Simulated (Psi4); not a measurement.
**Run report: NSF3, energy and gradient calculation**

- system: NSF3, SMILES N#S(F)(F)F
- method: HF/3-21G, RHF (Psi4 1.11)

The geometry comes from this level: PBE0-D4/def2-TZVP.

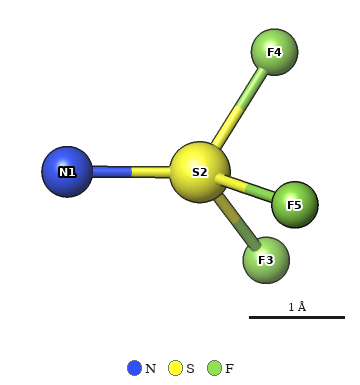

The input geometry (ball-and-stick view, seen at a tilt; atoms are numbered from 1 in the order of the input).

Input file (run_ase.py):
```python
import numpy as np
from ase.calculators.psi4 import Psi4
from ase import Atoms

atoms = Atoms(['N', 'S', 'F', 'F', 'F'], positions=[
    [-0.349630, -0.004150, 1.591380],
    [-0.047340, -0.000560, 0.215490],
    [1.023370, -0.939300, -0.408980],
    [-1.108620, -0.317610, -0.875740],
    [0.482210, 1.261610, -0.522150],
])
calc = Psi4(atoms=atoms, method='scf', basis='3-21G', memory='1600MB', num_threads=1, charge=0, multiplicity=1, label='calc')
calc.psi4.set_options({'puream': True, 'e_convergence': 1e-09, 'd_convergence': 1e-08, 'scf_type': 'pk'})
atoms.calc = calc

forces = atoms.get_forces()
print(f'energy: {atoms.get_potential_energy():.6f} eV')
print('forces / eV A^-1')
print(np.round(forces, 5))
```

Run on 1 thread of Intel Xeon (Granite Rapids), 64 GiB of memory available, shared host.

Command:
```bash
python run_ase.py
```

Output:
```
gradient() will perform analytic gradient computation.

   => Loading Basis Set <=

    Name: 3-21G
    Role: ORBITAL
    Keyword: BASIS

         ---------------------------------------------------------
                                   SCF
                              RHF Reference
                        1 Threads,   1525 MiB Core
         ---------------------------------------------------------

  ==> Geometry <==

    Molecular point group: c1
    Full point group: C1

    Geometry (in Angstrom), charge = 0, multiplicity = 1:

       Center              X                  Y                   Z               Mass
    ------------   -----------------  -----------------  -----------------  -----------------
         N           -0.360624946163    -0.004278924271     1.641431019177    14.003074004430
         S           -0.058334946163    -0.000688924271     0.265541019177    31.972071174400
         F            1.012375053837    -0.939428924271    -0.358928980823    18.998403162730
         F           -1.119614946163    -0.317738924271    -0.825688980823    18.998403162730
         F            0.471215053837     1.261481075729    -0.472098980823    18.998403162730

  Running in c1 symmetry.

  Rotational constants: A =      0.17230  B =      0.15458  C =      0.15458 [cm^-1]
  Rotational constants: A =   5165.56472  B =   4634.31729  C =   4634.28074 [MHz]
  Nuclear repulsion =  284.226728899419811

  Charge       = 0
  Multiplicity = 1
  Electrons    = 50
  Nalpha       = 25
  Nbeta        = 25

  ==> Algorithm <==

  SCF Algorithm Type is PK.
  DIIS enabled.
  MOM disabled.
  Fractional occupation disabled.
  Guess Type is SAD.
  Energy threshold   = 1.00e-09
  Density threshold  = 1.00e-08
  Integral threshold = 1.00e-12

  ==> Primary Basis <==

  Basis Set: 3-21G
    Blend: 3-21G
    Number of shells: 27
    Number of basis functions: 49
    Number of Cartesian functions: 49
    Spherical Harmonics?: true
    Max angular momentum: 1

  ==> Integral Setup <==

  Using in-core PK algorithm.
   Calculation information:
      Number of atoms:                   5
      Number of AO shells:              27
      Number of primitives:             51
      Number of atomic orbitals:        49
      Number of basis functions:        49

      Integral cutoff                 1.00e-12
      Number of threads:                 1

  Performing in-core PK
  Using 1501850 doubles for integral storage.
  We computed 57872 shell quartets total.
  Whereas there are 71631 unique shell quartets.

  ==> DiskJK: Disk-Based J/K Matrices <==

    J tasked:                  Yes
    K tasked:                  Yes
    wK tasked:                  No
    Memory [MiB]:             1144
    Schwarz Cutoff:          1E-12

  Minimum eigenvalue in the overlap matrix is 3.9742659293E-02.
  Reciprocal condition number of the overlap matrix is 1.2608470059E-02.
    Using symmetric orthogonalization.

  ==> Pre-Iterations <==

  SCF Guess: Superposition of Atomic Densities via on-the-fly atomic UHF (no occupation information).

   -------------------------
    Irrep   Nso     Nmo
   -------------------------
     A         49      49
   -------------------------
    Total      49      49
   -------------------------

  ==> Iterations <==

                        Total Energy        Delta E     RMS |[F,P]|

   @RHF iter SAD:  -746.25683490057054   -7.46257e+02   0.00000e+00
   @RHF iter   1:  -745.76907381888680    4.87761e-01   1.45885e-02 ADIIS/DIIS
   @RHF iter   2:  -745.85951414217379   -9.04403e-02   1.29435e-02 ADIIS/DIIS
   @RHF iter   3:  -746.03984688102287   -1.80333e-01   2.52064e-03 ADIIS/DIIS
   @RHF iter   4:  -746.04537061328472   -5.52373e-03   5.24347e-04 ADIIS/DIIS
   @RHF iter   5:  -746.04581289369366   -4.42280e-04   9.64385e-05 DIIS
   @RHF iter   6:  -746.04583929371790   -2.64000e-05   2.62222e-05 DIIS
   @RHF iter   7:  -746.04584089925800   -1.60554e-06   5.83298e-06 DIIS
   @RHF iter   8:  -746.04584098607017   -8.68122e-08   1.58675e-06 DIIS
   @RHF iter   9:  -746.04584099789349   -1.18233e-08   3.55886e-07 DIIS
   @RHF iter  10:  -746.04584099851957   -6.26073e-10   3.32440e-08 DIIS
   @RHF iter  11:  -746.04584099852252   -2.95586e-12   3.67126e-09 DIIS
  Energy and wave function converged.

  ==> Post-Iterations <==

    Orbital Energies [Eh]
    ---------------------

    Doubly Occupied:

       1A    -91.726051     2A    -26.278016     3A    -26.276452
       4A    -26.276451     5A    -15.552479     6A     -9.306546
       7A     -6.984766     8A     -6.979213     9A     -6.979213
      10A     -1.807886    11A     -1.700754    12A     -1.700754
      13A     -1.361736    14A     -1.000406    15A     -0.869766
      16A     -0.869765    17A     -0.796282    18A     -0.762795
      19A     -0.762794    20A     -0.716538    21A     -0.711707
      22A     -0.711707    23A     -0.578969    24A     -0.473423
      25A     -0.473422

    Virtual:

      26A      0.118613    27A      0.176802    28A      0.176803
      29A      0.346687    30A      0.536318    31A      0.583436
      32A      0.583436    33A      0.717457    34A      1.415096
      35A      1.434180    36A      1.434181    37A      2.034180
      38A      2.034182    39A      2.105981    40A      2.238471
      41A      2.266276    42A      2.266278    43A      2.309356
      44A      2.386026    45A      2.386031    46A      2.818848
      47A      3.556610    48A      3.556612    49A      4.393711

    Final Occupation by Irrep:
              A
    DOCC [    25 ]
    NA   [    25 ]
    NB   [    25 ]

  @RHF Final Energy:  -746.04584099852252

   => Energetics <=

    Nuclear Repulsion Energy =            284.2267288994198111
    One-Electron Energy =               -1597.2293572222865805
    Two-Electron Energy =                 566.9567873243441909
    Total Energy =                       -746.0458409985225217

Computation Completed

Properties will be evaluated at   0.000000,   0.000000,   0.000000 [a0]

Properties computed using the SCF density matrix

 Multipole Moments:

 ------------------------------------------------------------------------------------
     Multipole            Electronic (a.u.)      Nuclear  (a.u.)        Total (a.u.)
 ------------------------------------------------------------------------------------

 L = 1.  Multiply by 2.5417464519 to convert [e a0] to [Debye]
 Dipole X            :          0.4706944           -0.3438495            0.1268449
 Dipole Y            :          0.0055894           -0.0040747            0.0015147
 Dipole Z            :         -2.1423999            1.5651108           -0.5772891
 Magnitude           :                                                    0.5910623

 ------------------------------------------------------------------------------------

	total time  =          2 seconds =       0.03 minutes

         ------------------------------------------------------------
                                   SCF GRAD
         ------------------------------------------------------------

  ==> Geometry <==

    Molecular point group: c1
    Full point group: C1

    Geometry (in Angstrom), charge = 0, multiplicity = 1:

       Center              X                  Y                   Z               Mass
    ------------   -----------------  -----------------  -----------------  -----------------
         N           -0.360624946163    -0.004278924271     1.641431019177    14.003074004430
         S           -0.058334946163    -0.000688924271     0.265541019177    31.972071174400
         F            1.012375053837    -0.939428924271    -0.358928980823    18.998403162730
         F           -1.119614946163    -0.317738924271    -0.825688980823    18.998403162730
         F            0.471215053837     1.261481075729    -0.472098980823    18.998403162730

  Nuclear repulsion =  284.226728899419811

  ==> Basis Set <==

  Basis Set: 3-21G
    Blend: 3-21G
    Number of shells: 27
    Number of basis functions: 49
    Number of Cartesian functions: 49
    Spherical Harmonics?: true
    Max angular momentum: 1

  ==> DirectJKGrad: Integral-Direct SCF Gradients <==

    Gradient:                    1
    J tasked:                  Yes
    K tasked:                  Yes
    wK tasked:                  No
    Integrals threads:           1
    Schwarz Cutoff:          1E-12

  -Total Gradient:
     Atom            X                  Y                   Z
    ------   -----------------  -----------------  -----------------
       1        0.026292826854     0.000311106293    -0.119680679585
       2       -0.001477389588    -0.000015459556     0.006732794581
       3       -0.042538993472     0.036086970699     0.030214855925
       4        0.039451394956     0.012177195868     0.048165898529
       5       -0.021727838748    -0.048559813305     0.034567130550

	total time  =          0 seconds =       0.00 minutes
```

Standard output:
```
energy: -20300.941371 eV
forces / eV A^-1
[[-1.35203e+00 -1.60000e-02  6.15423e+00]
 [ 7.59700e-02  7.90000e-04 -3.46210e-01]
 [ 2.18744e+00 -1.85567e+00 -1.55371e+00]
 [-2.02867e+00 -6.26180e-01 -2.47679e+00]
 [ 1.11729e+00  2.49705e+00 -1.77751e+00]]
```

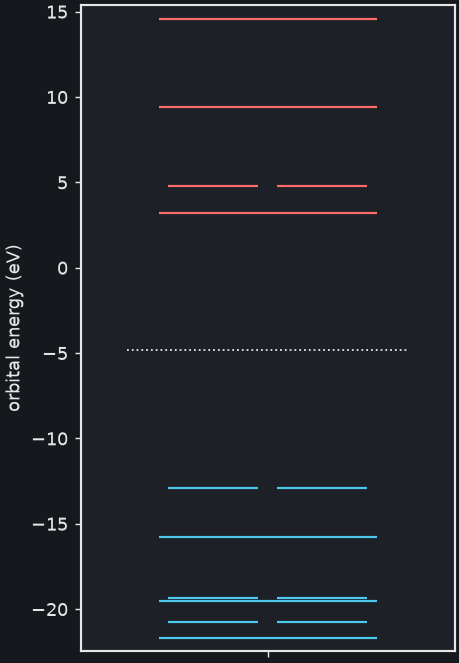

Orbital energies near the frontier; the dotted line parts filled from empty levels, and levels within 0.02 eV of each other stand side by side. Highest filled −12.88 eV, lowest empty 3.23 eV, 16.11 eV apart.

Summary:

| quantity | value |
| --- | --- |
| outcome | converged |
| total energy | −746.045841 hartree |
| basis functions | 49 |
| largest force | 6.301 eV/Å |
| HOMO | −12.88 eV |
| LUMO | 3.23 eV |
| dipole moment | 1.50 D |
| wall time | 4.2 s |
| peak memory | 0.2 GiB |
